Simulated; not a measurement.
## C₂H₁₀AlN: molecular dynamics (part 2 of 2)

C₂H₁₀AlN (Al(NHMe2)H3); RKS revPBE-d3bjatm/6-31G*. The geometry comes from this level: r2SCAN-D4/def2-SVP.

Geometry of the input (Å):
```
Al 0.1589  0.3066  -1.7988
N  0.1706  0.3141  0.2648
C  0.9573  -0.8084  0.8069
C  -1.1995  0.3459  0.8082
H  0.6385  1.1889  0.5222
H  1.9786  -0.7660  0.4043
H  0.4951  -1.7514  0.4794
H  0.9896  -0.7867  1.9099
H  -1.1985  0.3962  1.9107
H  -1.7347  1.2132  0.3972
H  -1.7243  -0.5669  0.4898
H  1.7417  0.3200  -2.0841
H  -0.6481  1.6718  -2.0678
H  -0.6253  -1.0772  -2.0425
```

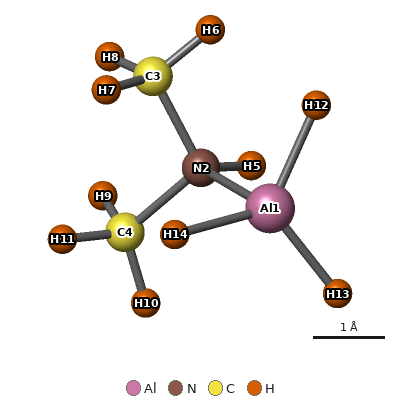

Fig. 1: The geometry at step 10 of the log (ball-and-stick view, seen at a tilt; atoms are numbered from 1 in the order of the input).

## Trajectory as extended XYZ, continued
```
14
Properties=species:S:1:pos:R:3:forces:R:3 step=3 time_fs=6.0 energy=-10320.88821 temperature=361.1
Al    0.1735    0.3262   -1.8149    0.4103  -0.1868  -1.2684
N     0.1519    0.3475    0.2447    1.4399  -1.1657   0.7499
C     0.9386   -0.8207    0.7852    1.1055  -0.7107  -0.1959
C    -1.1854    0.3405    0.8995    0.1935   0.2289  -1.1327
H     0.7574    1.1330    0.4260   -0.0620   1.2310   0.5622
H     2.0108   -0.9560    0.4447   -0.7462   1.1907   0.1310
H     0.5263   -1.7068    0.3224   -0.8108  -0.7180   0.1865
H     0.9161   -0.8687    1.8983   -0.1653   0.0349  -0.4111
H    -1.3094    0.3963    1.9821    0.8858  -0.3806   0.5626
H    -1.6801    1.2277    0.5403   -0.8152   0.3753  -0.6423
H    -1.5755   -0.5914    0.4783   -0.9000   0.0501   0.2506
H     1.8238    0.0914   -2.1469   -0.6197   0.3673   0.4018
H    -0.5429    1.7450   -2.3697    0.2701  -0.4933   0.5050
H    -0.5499   -1.0853   -2.2221   -0.1857   0.1767   0.3008
14
Properties=species:S:1:pos:R:3:forces:R:3 step=4 time_fs=8.0 energy=-10320.55381 temperature=270.9
Al    0.1795    0.3323   -1.8265    0.4311  -0.3189  -1.2505
N     0.1607    0.3620    0.2393   -0.3634  -3.1055   0.4212
C     0.9399   -0.8236    0.7733    0.8502   0.5100   0.2089
C    -1.1875    0.3447    0.9245    2.3530  -1.1417  -1.8957
H     0.7339    1.1176    0.4079    1.3614   3.0673   1.0500
H     1.9969   -0.9523    0.4448   -0.2646   1.0791   0.0771
H     0.5135   -1.6595    0.3025   -1.2056  -1.7681  -0.3673
H     0.8698   -0.8804    1.8779    0.0089  -0.0029  -0.2361
H    -1.2698    0.3839    1.9644    0.7314  -0.2528   2.3345
H    -1.6610    1.1694    0.5717   -2.1358   2.6953  -1.4806
H    -1.5677   -0.5587    0.5103   -1.2173  -0.9405  -0.1277
H     1.8226    0.0474   -2.1348   -0.5590   0.4171   0.3894
H    -0.4956    1.7508   -2.4211    0.2285  -0.4579   0.5370
H    -0.5395   -1.0796   -2.2558   -0.2187   0.2195   0.3399
14
Properties=species:S:1:pos:R:3:forces:R:3 step=5 time_fs=10.0 energy=-10321.07345 temperature=489.6
Al    0.1865    0.3357   -1.8402    0.3118  -0.4120  -0.9747
N     0.1687    0.3678    0.2311    1.1828   0.3116   1.1305
C     0.9464   -0.8224    0.7623   -1.5245  -0.0367  -0.1573
C    -1.1817    0.3489    0.9444    0.5965   0.7947  -2.0493
H     0.7601    1.2202    0.4242   -0.9113  -0.4953   0.2428
H     1.9625   -0.9085    0.4479    1.1480   0.6479  -0.2970
H     0.4595   -1.6648    0.2776   -0.3142  -0.6727   0.1146
H     0.8181   -0.8838    1.8525    0.2389  -0.0520   0.0837
H    -1.1994    0.3777    2.0264    0.5617  -0.1115   0.6461
H    -1.7276    1.2167    0.5537   -0.2993   0.0046   0.0052
H    -1.6103   -0.5676    0.5432   -0.5922  -0.2744   0.1889
H     1.8015    0.0294   -2.1039   -0.2769   0.3743   0.2936
H    -0.4454    1.7447   -2.4422    0.1199  -0.2790   0.4579
H    -0.5468   -1.0696   -2.2588   -0.2412   0.2005   0.3149
14
Properties=species:S:1:pos:R:3:forces:R:3 step=6 time_fs=12.0 energy=-10320.90349 temperature=473.5
Al    0.1963    0.3370   -1.8555    0.0035  -0.5583  -0.5182
N     0.1834    0.3737    0.2236    0.8767   1.7665   1.4413
C     0.9493   -0.8222    0.7513   -2.9834  -0.7314  -0.5090
C    -1.1744    0.3589    0.9568   -0.7241   1.0892  -1.1978
H     0.7655    1.3031    0.4443   -1.5620  -2.1281  -0.1676
H     1.9606   -0.8333    0.4527    1.5037   0.1598  -0.4139
H     0.3896   -1.6925    0.2633    0.8894   0.6026   0.5586
H     0.7758   -0.8897    1.8345    0.4424  -0.0439   0.1743
H    -1.1095    0.3827    2.1093    0.1175  -0.0327  -1.5334
H    -1.8042    1.2658    0.5457    1.0708  -1.4934   0.8843
H    -1.6782   -0.5887    0.5751    0.4042   0.8968   0.6417
H     1.7651    0.0269   -2.0544    0.2772   0.2362   0.1262
H    -0.3876    1.7274   -2.4356   -0.0661   0.1065   0.2612
H    -0.5743   -1.0486   -2.2447   -0.2499   0.1304   0.2523
14
Properties=species:S:1:pos:R:3:forces:R:3 step=8 time_fs=16.0 energy=-10320.86334 temperature=492.8
Al    0.2177    0.3372   -1.8885   -0.5900  -0.9881   0.3569
N     0.2160    0.3957    0.2228   -3.9446  -3.5237  -0.2746
C     0.9313   -0.8375    0.7232    1.0276   1.9603   0.0952
C    -1.1639    0.3903    0.9725    0.7126  -0.4116  -0.0094
H     0.6223    1.2221    0.4751    2.0296   3.0293   1.1724
H     2.0405   -0.6799    0.4464   -1.5526  -0.9726   0.2490
H     0.3499   -1.6448    0.2942    0.5447  -0.7716  -0.5885
H     0.7706   -0.8963    1.8135    0.4763  -0.0253   0.1570
H    -0.9445    0.3935    2.0942   -0.4423   0.2045  -1.1027
H    -1.8223    1.2132    0.6493    0.4208   0.2696   0.1198
H    -1.7392   -0.5360    0.7205    0.6522   0.2595   0.0430
H     1.7331    0.0372   -1.9411    1.1157  -0.0794  -0.1739
H    -0.2831    1.7113   -2.3919   -0.3793   0.9278  -0.1684
H    -0.6891   -0.9883   -2.1896   -0.0706   0.1214   0.1241
14
Properties=species:S:1:pos:R:3:forces:R:3 step=9 time_fs=18.0 energy=-10320.81012 temperature=422.3
Al    0.2273    0.3394   -1.9032   -0.4683  -0.7751   0.5551
N     0.2188    0.3961    0.2226   -2.9918  -0.4965   0.3034
C     0.9239   -0.8395    0.7078    1.5180   3.2884   1.4845
C    -1.1545    0.4064    0.9790    2.4510  -1.9996  -0.5701
H     0.6151    1.2782    0.5331    0.8667   0.1477   0.1580
H     2.0007   -0.6332    0.4416   -0.8097  -1.1813   0.0161
H     0.3709   -1.6239    0.2933   -0.2490  -1.8730  -1.1878
H     0.7993   -0.8941    1.8180    0.3576  -0.0817  -0.2807
H    -0.8957    0.3976    2.0160   -0.0034   0.3330   1.2755
H    -1.7871    1.1727    0.7239   -1.3253   2.6398  -0.8675
H    -1.7301   -0.4937    0.8078    0.0796  -0.8119  -0.5050
H     1.7674    0.0538   -1.8954    0.7810  -0.1134  -0.2604
H    -0.2502    1.7446   -2.3767   -0.3051   0.7626  -0.1732
H    -0.7592   -0.9494   -2.1507    0.0987   0.1611   0.0521
14
Properties=species:S:1:pos:R:3:forces:R:3 step=10 time_fs=20.0 energy=-10320.79901 temperature=414.5
Al    0.2357    0.3427   -1.9182   -0.2962  -0.2837   0.6073
N     0.2124    0.3959    0.2231   -1.7259   2.1394   1.0122
C     0.9219   -0.8311    0.6974   -1.3302   1.2491   1.3853
C    -1.1382    0.4165    0.9816    0.6390  -0.2645  -1.8513
H     0.6467    1.3448    0.5990   -0.3233  -2.3817  -0.9820
H     1.9222   -0.6268    0.4292    1.6482  -0.7626  -0.5905
H     0.3813   -1.6711    0.2455    0.5410  -0.2529  -0.2412
H     0.8347   -0.8942    1.8155    0.1541  -0.1572  -0.4582
H    -0.8588    0.4193    1.9786    0.3765   0.3948   2.7127
H    -1.8123    1.2276    0.7592    0.0184   0.8805  -0.4866
H    -1.7182   -0.4845    0.8715   -0.0887  -0.9253  -0.7308
H     1.8230    0.0678   -1.8702    0.1529  -0.0844  -0.3227
H    -0.2437    1.8000   -2.3744   -0.0883   0.2133  -0.0524
H    -0.8347   -0.9074   -2.1156    0.3225   0.2352  -0.0018
14
Properties=species:S:1:pos:R:3:forces:R:3 step=11 time_fs=22.0 energy=-10320.88760 temperature=450.5
Al    0.2440    0.3455   -1.9334   -0.2515   0.2224   0.5901
N     0.2029    0.4009    0.2264   -1.1979   1.8523   0.7998
C     0.9152   -0.8196    0.6903   -1.3946  -0.2840   0.0426
C    -1.1204    0.4271    0.9749   -0.7659   0.9090   0.6469
H     0.6639    1.3152    0.6233   -0.3644  -2.0190  -1.0799
H     1.9111   -0.6480    0.3871    1.6641  -0.4743  -0.5272
H     0.4222   -1.7217    0.1822    0.7627   1.0102   0.6140
H     0.8706   -0.8963    1.7935   -0.0557  -0.2318  -0.0519
H    -0.8144    0.4525    2.0406   -0.3992   0.2717   0.1057
H    -1.8377    1.3203    0.7784    1.4163  -1.1555  -0.1549
H    -1.7113   -0.5035    0.8993    0.2981   0.0193  -0.6627
H     1.8795    0.0807   -1.8617   -0.3962  -0.0455  -0.3621
H    -0.2593    1.8550   -2.3858    0.1518  -0.3460   0.0851
H    -0.9028   -0.8618   -2.0900    0.5323   0.2712  -0.0454
14
Properties=species:S:1:pos:R:3:forces:R:3 step=12 time_fs=24.0 energy=-10320.80511 temperature=407.9
Al    0.2514    0.3481   -1.9478   -0.2640   0.5539   0.6291
N     0.1932    0.4094    0.2330   -2.1221  -1.6402  -0.8726
C     0.9053   -0.8080    0.6846    1.2653  -0.7510  -1.7124
C    -1.1055    0.4407    0.9691   -1.1346   0.9606   2.3591
H     0.6497    1.1999    0.6017    1.3890   1.5879   0.3122
H     1.9642   -0.6946    0.3257   -0.5674  -0.2029   0.3393
H     0.5021   -1.7381    0.1405    0.1925   1.1847   0.8848
H     0.8978   -0.8938    1.7669   -0.1476  -0.3068   0.5810
H    -0.7819    0.4985    2.1002   -0.8513  -0.0371  -1.4472
H    -1.8035    1.3796    0.8006    1.4683  -1.6748  -0.2490
H    -1.7021   -0.5139    0.8962    0.5520   0.7707  -0.4777
H     1.9192    0.0860   -1.8656   -0.7263  -0.0185  -0.3827
H    -0.2778    1.8913   -2.3875    0.3135  -0.6424   0.1402
H    -0.9501   -0.8129   -2.0641    0.6329   0.2159  -0.1042
14
Properties=species:S:1:pos:R:3:forces:R:3 step=13 time_fs=26.0 energy=-10320.72951 temperature=392.3
Al    0.2576    0.3502   -1.9618   -0.3045   0.7925   0.7373
N     0.1821    0.4130    0.2358   -2.0933  -3.0404  -1.7662
C     0.9023   -0.7962    0.6766    2.5932  -0.8149  -1.6136
C    -1.0956    0.4566    0.9695   -0.4455   0.6326   2.5631
H     0.6814    1.1436    0.5885    2.1792   3.1732   0.9425
H     1.9908   -0.7530    0.2739   -1.3177   0.3927   0.8293
H     0.5862   -1.7179    0.1316   -0.6837   0.4254   0.5900
H     0.9174   -0.8909    1.7637   -0.1258  -0.2859   0.3570
H    -0.7852    0.5566    2.0961   -0.7170  -0.4086  -1.2898
H    -1.7188    1.3858    0.8197    0.4884  -0.8352  -0.6302
H    -1.6766   -0.4930    0.8713    0.2582   0.6578  -0.2841
H     1.9249    0.0832   -1.8862   -0.7556  -0.0337  -0.3711
H    -0.2865    1.8980   -2.3818    0.3806  -0.6480   0.1130
H    -0.9773   -0.7482   -2.0380    0.5435  -0.0074  -0.1774
14
Properties=species:S:1:pos:R:3:forces:R:3 step=14 time_fs=28.0 energy=-10320.76701 temperature=407.4
Al    0.2632    0.3544   -1.9756   -0.4127   0.8437   0.9094
N     0.1669    0.4083    0.2301    2.1126   1.4062  -0.0406
C     0.9088   -0.7841    0.6622    2.3620  -0.3949  -0.0268
C    -1.0905    0.4727    0.9740    0.8153  -0.5741   1.4305
H     0.8028    1.2072    0.6066   -1.3378  -1.0602  -1.0201
H     1.9638   -0.7950    0.2485   -0.5203   0.9222   0.7033
H     0.6399   -1.6801    0.1353   -1.4907  -0.8854  -0.0221
H     0.9368   -0.8929    1.7716   -0.1145  -0.1897  -0.3901
H    -0.8180    0.6062    2.0365   -0.1333  -0.6355   0.3891
H    -1.6257    1.3675    0.8190   -1.1422   1.1831  -1.2123
H    -1.6459   -0.4603    0.8332   -0.3068   0.1421  -0.1422
H     1.8975    0.0766   -1.9223   -0.4845  -0.0932  -0.3274
H    -0.2857    1.8710   -2.3714    0.3432  -0.3321   0.0032
H    -0.9895   -0.6776   -2.0114    0.3096  -0.3322  -0.2539
14
Properties=species:S:1:pos:R:3:forces:R:3 step=15 time_fs=30.0 energy=-10320.50907 temperature=307.0
Al    0.2687    0.3624   -1.9866   -0.5794   0.5288   1.0891
N     0.1586    0.4078    0.2250    3.6248   2.1677   0.1750
C     0.9275   -0.7732    0.6450    0.3036  -1.0420   0.8225
C    -1.0845    0.4869    0.9814    0.3511  -0.6852  -1.3292
H     0.8665    1.2271    0.5923   -2.2725  -1.7350  -1.2235
H     1.9242   -0.8046    0.2449    1.1873   1.0681   0.0124
H     0.6361   -1.6845    0.1347   -1.4129  -0.5962   0.1184
H     0.9527   -0.8999    1.7629   -0.0742  -0.0786  -0.6381
H    -0.8559    0.6342    1.9792    0.5623  -0.4399   2.9468
H    -1.5797    1.3907    0.7749   -1.3626   1.2348  -1.2348
H    -1.6286   -0.4385    0.7929   -0.5514   0.0487   0.0027
H     1.8562    0.0617   -1.9734   -0.0393  -0.1689  -0.2655
H    -0.2739    1.8262   -2.3547    0.1863   0.2878  -0.1698
H    -0.9933   -0.6215   -1.9862    0.0768  -0.5902  -0.3058
```

Cost: the run behind this (14 atoms in its input) needed 15 s on 4 threads of Arm Neoverse V2. Launch command: `dft run in.yaml --threads 4 --pin off --events-out ev --progress --plain --max-ram 3916MiB`. The host was shared with other jobs. The program was a development build.
